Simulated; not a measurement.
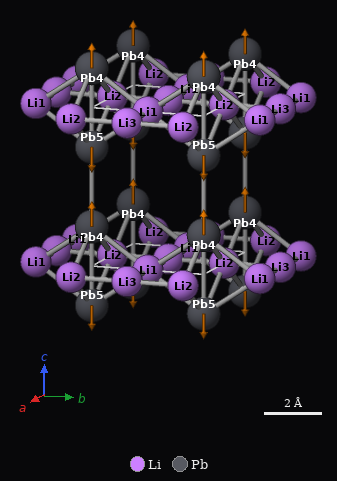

A relaxation of crystalline Li₃Pb₂ (a generated structure, set up in P4/mmm) (coarse preliminary run). The starting structure is drawn; orange arrows show the displacements (the part carried along by the change of the cell is left out), magnified 30 times.

Style: ball-and-stick. Shown: the cell of the calculation, slightly off an axis.

Level of theory: DFT PBE, scalar-relativistic, plane waves, PAW.

Input file:
```yaml
crystal:
  lattice:
    - [4.1927359, 0.0, 0.0]
    - [0.0, 4.1927359, 0.0]
    - [0.0, 0.0, 5.6859708]
  atoms:
    - { symbol: Li, position: [0.0, 0.5, 0.0] }
    - { symbol: Li, position: [0.5, 0.0, 0.0] }
    - { symbol: Li, position: [0.5, 0.5, 0.0] }
    - { symbol: Pb, position: [0.0, 0.0, 0.24891062] }
    - { symbol: Pb, position: [0.0, 0.0, 0.75108938] }
basis:
  ecutwfc: 420
kpoints:
  mp_grid: { grid: [4, 4, 4] }
hamiltonian:
  xc: pbe
scf:
  occupations: { method: gaussian, width: 0.1 }
  lower_state_search: "off"
output:
  forces: true
  stress: true
  eigenvalues: true
relax:
  adjacent_minimum: "off"
  f_tol: 0.04
  max_steps: 70
  cell: { stress_tol: 0.4 }
```

Run as
```bash
dft run input.yaml --threads 1 --pin off --max-ram 2048MiB --backend cpu --events-out ev --progress --plain --runs-dir out
```

> Which element moves most?

Lead: up to 0.031 Å, against 0.000 Å for lithium.

> What happened in the run?

The energy falls by 394 meV per atom in 6 accepted moves (8 points after the start). The largest force component goes from 2.4 to 0.011 eV/Å. Pressure: 16.41 GPa at the start and 0.24 GPa at the end. At 2 points the geometry stayed and the basis and grid were re-selected for the new cell (energy shift of 8.3 meV per atom at most each time). The largest moves relative to the cell, 0.031 Å, are those of Pb4 and Pb5. Pb4 goes along +c. Li stays in place. Cell: a = b 4.193 → 5.003 Å (+19.3 %), c 5.686 → 6.179 Å (+8.7 %). Volume +54.7 %. Some distances before and after: Li1–Pb4 2.529 → 2.953 Å, Li1–Li3 2.096 → 2.502 Å, Pb4–Pb5 2.831 → 3.138 Å, Pb4–Pb5 (another image) 2.855 → 3.041 Å. Bond angles that change, for instance: Pb4–Li1–Pb4 112.0° → 115.8°, Li1–Pb4–Li1 112.0° → 115.8°, Pb4–Li1–Pb5 68.0° → 64.2°. The space group stays P4/mmm (No. 123).

Limits of the set-up: the k-point mesh is coarse for a cell with partly filled bands.

The PBE cell relaxation behind this (5 atoms in its input) took 30 s of wall time on one thread of Arm Neoverse V2, with a peak memory of 0.39 GiB. The host was shared with other jobs. The program was a development build.
